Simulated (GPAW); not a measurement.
# KMgH₃: crystal density minus free atoms

KMgH₃ (space group Pm3̄m, No. 221), with a = 4.018 Å. Plotted is the density by PBE in GPAW (a 550 eV cutoff and 6 × 6 × 6 k-points) minus the superposed densities of free spherical atoms, in a plane that holds the shortest Mg–H distance. The geometry is the one relaxed with PBE. Red marks more electrons than in the free atoms, blue fewer; grey discs hide the 0.65 Å about each nucleus in or near the plane.

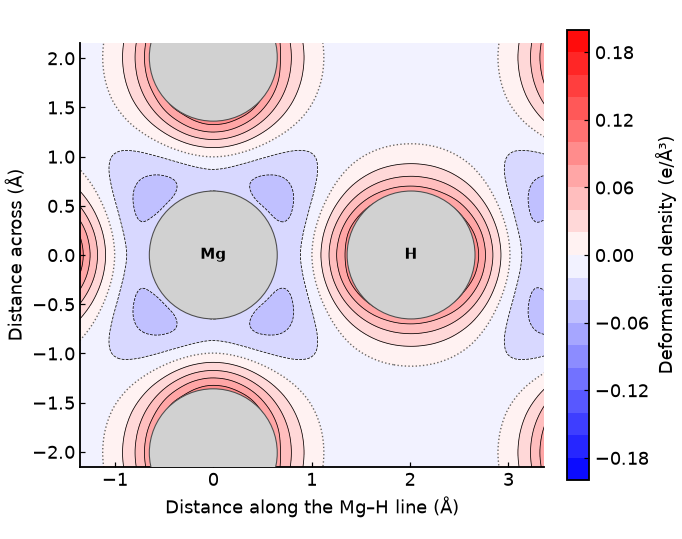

Mg and H are 2.01 Å apart. Halfway between them the deformation density is 0.000 e/Å³. A shell of extra density surrounds H, while Mg is ringed by a deficit. With so little density gathered halfway the bonding is mostly ionic. Summed over the region nearest to each atom, the charges are H −0.17 e, K +0.22 e and Mg +0.29 e (positive: electrons lost). Charges counted in this way are much smaller than oxidation numbers. In the whole cell, more than half an ångström from the nuclei, the deformation density runs from −0.062 to 0.150 e/Å³. The structure is taken as given: this run doesn't tell whether it is the form that the compound takes at room conditions.

Values given without a source come from calculations.

Measured cost: 7.2 s on 4 MPI ranks of Intel Xeon Platinum 8375C at 2.90GHz (Ice Lake), shared host (GPAW, SCF and density, PBE, KMgH3, 5 atoms, k-mesh 6×6×6, cutoff 550 eV).
